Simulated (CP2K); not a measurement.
# C2H5B3 (closo-1,2-C2B3): GFN0-xTB

What is the energy change on altering one bond length of C2H5B3 (closo-1,2-C2B3) at GFN0-xTB? 

Program for the calculation: CP2K 2026.2.

2 further runs of the same task are left out: 2 set aside as unsound or not needed.

### Step 1. The system as given

C2H5B3: 10 atoms, total charge 0, spin state singlet. The coordinates come from a GFN2-xTB relaxation.

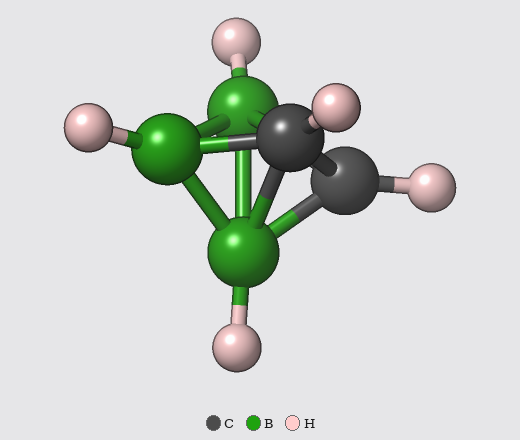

Viewed from a chosen angle; carbon dark grey, boron green, hydrogen pink.

### Step 2. Energy and forces at GFN0-xTB

Contents of molecule.inp:

```
&GLOBAL
  PROJECT_NAME molecule
  RUN_TYPE ENERGY_FORCE
  PRINT_LEVEL MEDIUM
&END

&FORCE_EVAL
  METHOD QS
  &DFT
    CHARGE 0
    MULTIPLICITY 1
    ! Quickstep
    &QS
      METHOD XTB
      EPS_DEFAULT 1.0E-10
      &XTB
        GFN_TYPE 0
        CHECK_ATOMIC_CHARGES F
      &END
    &END
    ! cluster boundary conditions
    &POISSON
      PERIODIC NONE
      POISSON_SOLVER ANALYTIC
    &END
    &SCF
      SCF_GUESS ATOMIC
      EPS_SCF 1.0E-06
      MAX_SCF 150
      ADDED_MOS 2
      &DIAGONALIZATION
        ALGORITHM STANDARD
      &END
      &MIXING
        METHOD DIRECT_P_MIXING
        ALPHA 0.4
      &END
    &END
    &PRINT
      &MOMENTS
        PERIODIC F
        REFERENCE COM
        MAX_MOMENT 1
      &END
      &MO ON
        ENERGIES T
        OCCUPATION_NUMBERS T
        NDIGITS 6
        &EACH
          QS_SCF 0
        &END
        ADD_LAST NUMERIC
      &END
      &HIRSHFELD OFF
      &END
    &END
  &END
  ! atoms, cell and kinds
  &SUBSYS
    &CELL
      ABC [angstrom] 19.2 19 18.9
      PERIODIC NONE
    &END
    &COORD
      C      0.092140     0.549580     0.690870
      B      0.671590    -0.851470    -0.161700
      C      0.675450     0.608200    -0.666960
      B     -0.754160    -0.725380     0.667970
      B     -0.791600     0.131810    -0.747690
      H      0.297190     1.299530     1.436300
      H      1.535620    -1.625940    -0.172820
      H      1.336290     1.346510    -1.075600
      H     -1.420450    -1.238020     1.472990
      H     -1.642070     0.505180    -1.443340
    &END
    &TOPOLOGY
      &CENTER_COORDINATES
      &END
    &END
  &END
  &PRINT
    &FORCES ON
    &END
  &END
&END
```

On the command line:

```
OMP_NUM_THREADS=1 cp2k.psmp -i molecule.inp -o molecule.out
```

The program printed:

```text
CP2K| version string:                                       CP2K version 2026.2
[...]
 GLOBAL| Method name                                                        CP2K
[...]
 GLOBAL| Run type                                                   ENERGY_FORCE
[...]
                             - Atoms:                                         10
[...]
                             - Spherical basis functions:                     30
[...]
 Number of electrons:                                                         22
[...]
 TB_DIPOLE| Moment [Debye]         -1.21359306      -2.62149633      -1.38552380
 TB_DIPOLE| Derivative [a.u.]       0.00000000       0.00000000       0.00000000
[...]
 ENERGY| Total FORCE_EVAL ( QS ) energy [hartree]            -10.779027805110418
 FORCES| Atomic forces [hartree/bohr]
 FORCES|   Atom     x               y               z               |f|
 FORCES|      1 -3.10360487E-03  5.86700796E-03  1.77661913E-02   1.89655398E-02
 FORCES|      2  2.73232397E-03 -1.15592522E-02  5.29479689E-03   1.30044907E-02
 FORCES|      3  1.31238430E-02  1.00195280E-02 -1.64641650E-02   2.33172666E-02
 FORCES|      4  4.96949000E-03  6.95924408E-04 -1.12508045E-02   1.23191210E-02
 FORCES|      5 -1.28821827E-02 -1.08610970E-03 -9.34962779E-04   1.29616520E-02
 FORCES|      6 -8.48543850E-04 -1.22551227E-03  4.47395614E-05   1.49127751E-03
 FORCES|      7 -3.29210255E-03 -6.30446880E-04  2.36317280E-03   4.10121789E-03
 FORCES|      8 -2.14079598E-05  1.30840540E-04  2.06581754E-04   2.45466024E-04
 FORCES|      9  1.00280453E-04 -1.74782979E-05 -3.38430839E-04   3.53407828E-04
 FORCES|     10 -7.78095435E-04 -2.19450162E-03  3.31288073E-03   4.04925285E-03
 FORCES| Sum    -2.93927209E-16  4.13297868E-16 -7.06899816E-17
 FORCES| Total atomic force                                       5.12059963E-16
[...]
```

Run time: 0.96 s. Hardware: 1 thread of Intel Xeon 6975P-C (Granite Rapids), shared host; peak memory 0.19 GiB.

### Step 3. The distorted shape at the same level

Contents of molecule.inp:

```
&FORCE_EVAL
   METHOD Quickstep
   &DFT
      &QS
         METHOD XTB
         EPS_DEFAULT 1.0E-10
         &XTB
            GFN_TYPE 0
            CHECK_ATOMIC_CHARGES F
         &END XTB
      &END QS
      &POISSON
         PERIODIC NONE
         POISSON_SOLVER ANALYTIC
      &END POISSON
      ! self-consistent field
      &SCF
         SCF_GUESS ATOMIC
         EPS_SCF 1.0E-06
         MAX_SCF 150
         ADDED_MOS 2
         &DIAGONALIZATION
            ALGORITHM STANDARD
         &END DIAGONALIZATION
         &MIXING
            METHOD DIRECT_P_MIXING
            ALPHA 0.4
         &END MIXING
      &END SCF
      &PRINT
         &MOMENTS
            PERIODIC F
            REFERENCE COM
            MAX_MOMENT 1
         &END MOMENTS
         &MO ON
            ENERGIES T
            OCCUPATION_NUMBERS T
            NDIGITS 6
            &EACH
               QS_SCF 0
            &END EACH
            ADD_LAST NUMERIC
         &END MO
         &HIRSHFELD OFF
         &END HIRSHFELD
      &END PRINT
   &END DFT
   ! structure
   &SUBSYS
      &CELL
         ABC 19.2 19 19.2
         PERIODIC NONE
      &END CELL
      &COORD
         C      0.325316     0.728985     0.409143
         B      0.904766    -0.672065    -0.443427
         C      0.908626     0.787605    -0.948687
         B     -0.520984    -0.545975     0.386243
         B     -0.558424     0.311215    -1.029417
         H      0.530366     1.478935     1.154573
         H      1.768796    -1.446535    -0.454547
         H      1.569466     1.525915    -1.357327
         H     -1.420450    -1.238020     1.472990
         H     -1.408894     0.684585    -1.725067
      &END COORD
      &TOPOLOGY
         &CENTER_COORDINATES
         &END CENTER_COORDINATES
      &END TOPOLOGY
   &END SUBSYS
   ! extra output
   &PRINT
      &FORCES ON
      &END FORCES
   &END PRINT
&END FORCE_EVAL
&GLOBAL
   PROJECT molecule
   RUN_TYPE ENERGY_FORCE
   PRINT_LEVEL MEDIUM
&END GLOBAL
```

On the command line:

```
OMP_NUM_THREADS=1 cp2k.psmp -i molecule.inp > molecule.out 2>&1
```

The program printed:

```text
CP2K| version string:                                       CP2K version 2026.2
[...]
 GLOBAL| Method name                                                        CP2K
[...]
 GLOBAL| Run type                                                   ENERGY_FORCE
[...]
                             - Atoms:                                         10
[...]
                             - Spherical basis functions:                     30
[...]
 Number of electrons:                                                         22
[...]
 TB_DIPOLE| Moment [Debye]          0.28203758      -1.41300713      -3.09439038
 TB_DIPOLE| Derivative [a.u.]       0.00000000       0.00000000       0.00000000
[...]
 ENERGY| Total FORCE_EVAL ( QS ) energy [hartree]            -10.755511023248667
 FORCES| Atomic forces [hartree/bohr]
 FORCES|   Atom     x               y               z               |f|
 FORCES|      1 -4.79895213E-03  5.95085237E-03  2.21378653E-02   2.34206675E-02
 FORCES|      2  3.93035397E-03 -1.45435200E-02  7.41244844E-03   1.67900580E-02
 FORCES|      3  9.93102645E-03  6.79306493E-03 -1.39213961E-02   1.84004426E-02
 FORCES|      4 -1.07593858E-02 -1.22818449E-02  6.29255955E-03   1.74986971E-02
 FORCES|      5 -1.67006550E-02 -6.87066364E-04 -8.41582154E-04   1.67359552E-02
 FORCES|      6 -6.59799168E-04 -8.25041876E-04  2.45560630E-04   1.08458705E-03
 FORCES|      7 -3.53003471E-03 -5.21984450E-04  2.20754043E-03   4.19605143E-03
 FORCES|      8 -8.20448746E-04 -7.55042664E-04  7.22879813E-04   1.32882685E-03
 FORCES|      9  2.39608801E-02  1.92648773E-02 -2.75966070E-02   4.13138232E-02
 FORCES|     10 -5.52985073E-04 -2.39429433E-03  3.34073100E-03   4.14715823E-03
 FORCES| Sum    -2.45246531E-16  1.30104261E-17 -5.24753851E-17
 FORCES| Total atomic force                                       2.51135020E-16
[...]
```

Run time: 0.95 s. Hardware: 1 thread of Intel Xeon 6975P-C (Granite Rapids), shared host; peak memory 0.19 GiB.

### Step 4. What came out

At GFN0-xTB:

| quantity | value |
| --- | --- |
| first shape: total energy | -10.77903 Eh |
| first shape: dipole moment (from atomic charges alone) | 3.20 D |
| first shape: HOMO energy | -10.38 eV |
| first shape: LUMO energy | -6.86 eV |
| first shape: HOMO–LUMO gap | 3.52 eV |
| first shape: dispersion energy | -6.02 kJ/mol |
| first shape: largest force on an atom | 1.199 eV/Å |
| distorted shape: total energy | -10.75551 Eh |
| distorted shape: dipole moment (from atomic charges alone) | 3.41 D |
| distorted shape: HOMO energy | -10.49 eV |
| distorted shape: LUMO energy | -6.88 eV |
| distorted shape: HOMO–LUMO gap | 3.61 eV |
| distorted shape: dispersion energy | -6.50 kJ/mol |
| distorted shape: largest force on an atom | 2.124 eV/Å |
| energy change with the B4–H9 bond stretched from 1.164 to 1.571 Å | 0.640 eV |

With the B4–H9 bond stretched from 1.164 to 1.571 Å the energy rises by 0.64 eV (14.8 kcal/mol). The first shape isn't relaxed at this level, so the change isn't measured from a minimum. The largest force (first shape) is 1.20 eV/Å: the shape isn't a stationary point for this species at this level. The dipole (first shape) comes from point charges on the atoms alone, without atomic dipoles, so it is partial. The dipole (distorted shape) comes from point charges on the atoms alone, without atomic dipoles, so it is partial.
